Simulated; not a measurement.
## Geometry relaxation of Si2H4S

Si2H4S, SMILES [SiH2]=[SiH]S, computed with RHF/def2-SVP.

The input holds or restrains some coordinates. Figures and captions count atoms from 1; the log counts them from 0 in places.

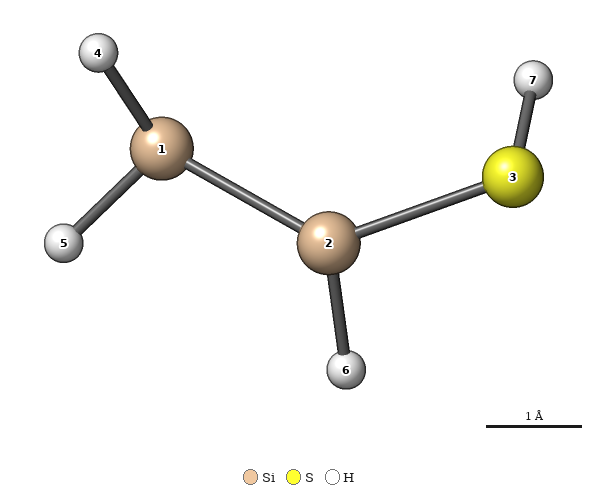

Fig. 1: The input geometry (ball-and-stick view, seen at a tilt; atoms are numbered from 1 in the order of the input). Bond lengths as drawn: H–S 1.34 Å, H–Si 1.47 to 1.48 Å, Si–Si 2.13 Å and S–Si 2.14 Å.

Input file
```yaml
crystal:
  periodic: [false, false, false]
  atoms:
    - { symbol: Si, position_ang: [-1.280241, 0.123158, -1.070766] }
    - { symbol: Si, position_ang: [-0.16417, -0.282035, 0.701932] }
    - { symbol: S, position_ang: [1.793807, -1.079815, 1.042245] }
    - { symbol: H, position_ang: [-0.770301, 1.069108, -2.077164] }
    - { symbol: H, position_ang: [-2.627341, 0.599824, -0.709381] }
    - { symbol: H, position_ang: [-1.012442, -0.717369, 1.830133] }
    - { symbol: H, position_ang: [1.91812, -1.990824, 0.071319] }
basis:
  gaussian: { orbitals: def2-SVP }
hamiltonian:
  xc: hf
output:
  forces: true
relax:
  f_tol: 0.02
  max_steps: 50
  escape_saddle: false
  constraints: [{ sites: [3, 0, 1, 2] }, { sites: [0, 1, 2, 6] }]
scf:
  lower_state_search: "off"
```

Machine: 1 thread of Arm Neoverse V2, 24 GiB of memory available, shared host.

Command:
```bash
dft run input.yaml --threads 1 --pin off --max-ram 2560MiB --backend cpu --events-out ev --progress --plain --runs-dir out
```

What the program printed
```
The last accepted step is kept in [file] (removed where the run ends without a failure and the disk answers)
Engine: dft, aarch64-unknown-linux-gnu
Functional definition: HF
  exchange = exact_x
  correlation = 0
these checks for a lower state are left out or cut short: stability, starts, cluster_reference, orbital_swaps, neighbouring_geometries, increment
739 factors; integrals over basis functions are off by at most 2.1e-4 eV
mean field evaluation 1: about -26594.0549 eV, gradient 1.5e1 eV
mean field evaluation 2: about -26594.0552 eV, gradient 1.5e1 eV
mean field evaluation 4: about -26595.1856 eV, gradient 1.9e0 eV
mean field evaluation 8: about -26595.2065 eV, gradient 2.9e-4 eV
mean field -26595.20650946 eV, -977.3558123443 hartree, gradient 1.6e-6 eV, S^2 0.000000; 0 other end points of the search recorded, 0 dependent functions left out
the calculation of the forces begins
reference -26595.20650946 eV, -977.3558123443 hartree; 24, 24 occupied and 50, 50 virtual orbitals, 739 factors
relax step   1: F+E_penalty+E_count = -26595.20650946 eV  Δ(F+E_penalty+E_count) = +0.000e0 eV  max|allowed force component| = 2.275e-1 eV/Å  Δτ_max = 0.0000 Å  (19 SCF iters, accepted)
these checks for a lower state are left out or cut short: stability, starts, cluster_reference, orbital_swaps, neighbouring_geometries, increment
739 factors; integrals over basis functions are off by at most 2.1e-4 eV
mean field evaluation 16: about -26595.2232 eV, gradient 2.1e-5 eV
mean field -26595.22321398 eV, -977.3564262240 hartree, gradient 2.8e-6 eV, S^2 0.000000; 0 other end points of the search recorded, 0 dependent functions left out
the calculation of the forces begins
reference -26595.22321398 eV, -977.3564262240 hartree; 24, 24 occupied and 50, 50 virtual orbitals, 739 factors
relax step   2: F+E_penalty+E_count = -26595.22321398 eV  Δ(F+E_penalty+E_count) = -1.670e-2 eV  max|allowed force component| = 8.425e-2 eV/Å  Δτ_max = 0.1343 Å  (18 SCF iters, accepted)
these checks for a lower state are left out or cut short: stability, starts, cluster_reference, orbital_swaps, neighbouring_geometries, increment
739 factors; integrals over basis functions are off by at most 2.2e-4 eV
mean field -26595.22591276 eV, -977.3565254024 hartree, gradient 2.6e-6 eV, S^2 0.000000; 0 other end points of the search recorded, 0 dependent functions left out
the calculation of the forces begins
reference -26595.22591276 eV, -977.3565254024 hartree; 24, 24 occupied and 50, 50 virtual orbitals, 739 factors
relax step   3: F+E_penalty+E_count = -26595.22591276 eV  Δ(F+E_penalty+E_count) = -2.699e-3 eV  max|allowed force component| = 8.194e-2 eV/Å  Δτ_max = 0.0562 Å  (17 SCF iters, accepted)
these checks for a lower state are left out or cut short: stability, starts, cluster_reference, orbital_swaps, neighbouring_geometries, increment
739 factors; integrals over basis functions are off by at most 2.2e-4 eV
mean field evaluation 32: about -26595.2268 eV, gradient 2.1e-6 eV
mean field -26595.22679715 eV, -977.3565579030 hartree, gradient 2.1e-6 eV, S^2 0.000000; 0 other end points of the search recorded, 0 dependent functions left out
the calculation of the forces begins
reference -26595.22679715 eV, -977.3565579030 hartree; 24, 24 occupied and 50, 50 virtual orbitals, 739 factors
relax step   4: F+E_penalty+E_count = -26595.22679715 eV  Δ(F+E_penalty+E_count) = -8.844e-4 eV  max|allowed force component| = 1.665e-2 eV/Å  Δτ_max = 0.0429 Å  (17 SCF iters, accepted)
```

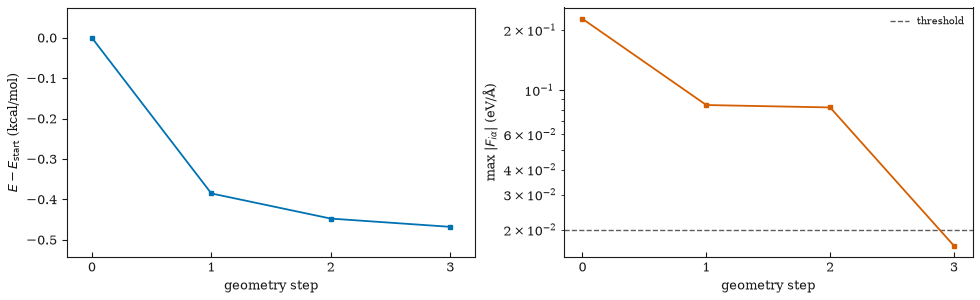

Fig. 2: Progress of the restrained relaxation, step by step (the first geometry is step 0 here and step 1 in the log).

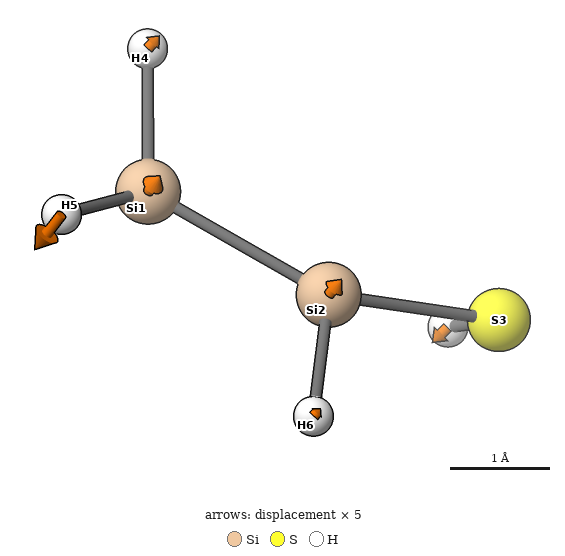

Fig. 3: The starting structure with the displacements as orange arrows, magnified 5 times (ball-and-stick view, seen at a tilt). The two geometries are laid on each other by the best rigid fit. The atom that moves furthest after the best rigid fit is H5 (0.10 Å). Largest moves by element: H 0.10 Å, Si 0.06 Å, S 0.02 Å. Among the contacts that change: Si1–H5 1.474 → 1.481 Å, Si2–H6 1.477 → 1.481 Å. Among the angles that change: H4–Si1–H5 106.0° → 110.7°. After 3 geometry steps the energy has fallen by 0.47 kcal/mol. Largest force component: 0.23 eV/Å at the start, 0.017 eV/Å at the end. (Atoms are counted from 1 in the order of the input.)

```
Total energy: -26595.22679715 eV, -977.3565579030 hartree
Atom 0 at    -1.280241     0.123158    -1.070766 Å, force    -0.232571     0.580979    -0.333981 eV/Å
Atom 1 at    -0.164170    -0.282035     0.701932 Å, force    -0.200561    -0.624360     0.684625 eV/Å
Atom 2 at     1.793807    -1.079815     1.042245 Å, force     0.594951     0.109566     0.041169 eV/Å
Atom 3 at    -0.770301     1.069108    -2.077164 Å, force     0.090530    -0.230689    -0.292574 eV/Å
Atom 4 at    -2.698930     0.408256    -0.754229 Å, force     0.016649    -0.002895    -0.004395 eV/Å
Atom 5 at    -1.016779    -0.783756     1.804610 Å, force    -0.009580     0.016634    -0.016219 eV/Å
Atom 6 at     1.918120    -1.990824     0.071319 Å, force    -0.259417     0.150764    -0.078625 eV/Å
Dipole moment:    -0.039101    -0.095078    -0.202930 e Å
Checks for a lower state left out: stability, starts, cluster_reference, orbital_swaps, neighbouring_geometries, increment
```

Trajectory as extended XYZ (Å, eV, eV/Å), 4 frames, from step=1 to step=4
```
7
Properties=species:S:1:pos:R:3:forces:R:3 step=1 energy=-26595.20651
Si   -1.2802    0.1232   -1.0708   -0.2530   0.7584  -0.4851
Si   -0.1642   -0.2820    0.7019   -0.0397  -0.4683   0.6732
S     1.7938   -1.0798    1.0422    0.5239   0.0156   0.0656
H    -0.7703    1.0691   -2.0772    0.2616  -0.2878  -0.3385
H    -2.6273    0.5998   -0.7094   -0.2275  -0.1420   0.1209
H    -1.0124   -0.7174    1.8301   -0.0211  -0.0314   0.0517
H     1.9181   -1.9908    0.0713   -0.2442   0.1555  -0.0877
7
Properties=species:S:1:pos:R:3:forces:R:3 step=2 energy=-26595.22321
Si   -1.2802    0.1232   -1.0708   -0.3904   0.6234  -0.2571
Si   -0.1642   -0.2820    0.7019   -0.0859  -0.5345   0.6606
S     1.7938   -1.0798    1.0422    0.5577   0.0603   0.0643
H    -0.7703    1.0691   -2.0772    0.1059  -0.2412  -0.2974
H    -2.6740    0.4756   -0.6889    0.0842  -0.0513  -0.0760
H    -1.0058   -0.7286    1.8339   -0.0193  -0.0165  -0.0069
H     1.9181   -1.9908    0.0713   -0.2524   0.1597  -0.0874
7
Properties=species:S:1:pos:R:3:forces:R:3 step=3 energy=-26595.22591
Si   -1.2802    0.1232   -1.0708   -0.3301   0.6028  -0.2889
Si   -0.1642   -0.2820    0.7019   -0.1561  -0.5572   0.6595
S     1.7938   -1.0798    1.0422    0.5652   0.0851   0.0573
H    -0.7703    1.0691   -2.0772    0.0978  -0.2414  -0.2975
H    -2.6909    0.4370   -0.7261    0.0819  -0.0269  -0.0397
H    -1.0146   -0.7445    1.8219   -0.0013  -0.0178  -0.0078
H     1.9181   -1.9908    0.0713   -0.2575   0.1554  -0.0828
7
Properties=species:S:1:pos:R:3:forces:R:3 step=4 energy=-26595.22680
Si   -1.2802    0.1232   -1.0708   -0.2326   0.5810  -0.3340
Si   -0.1642   -0.2820    0.7019   -0.2006  -0.6244   0.6846
S     1.7938   -1.0798    1.0422    0.5950   0.1096   0.0412
H    -0.7703    1.0691   -2.0772    0.0905  -0.2307  -0.2926
H    -2.6989    0.4083   -0.7542    0.0166  -0.0029  -0.0044
H    -1.0168   -0.7838    1.8046   -0.0096   0.0166  -0.0162
H     1.9181   -1.9908    0.0713   -0.2594   0.1508  -0.0786
```

Summary

```json
{"quantity": "outcome", "value": "converged under the restraints of the input"}
{"quantity": "total energy", "value": "−26595.2268 eV"}
{"quantity": "mean-field energy", "value": "−26595.2268 eV"}
{"quantity": "largest force (length of the vector) at the end, held atoms and coordinates included", "value": "0.948 eV/Å"}
{"quantity": "wall time", "value": "2.7 s"}
{"quantity": "peak memory", "value": "0.12 GiB"}
```
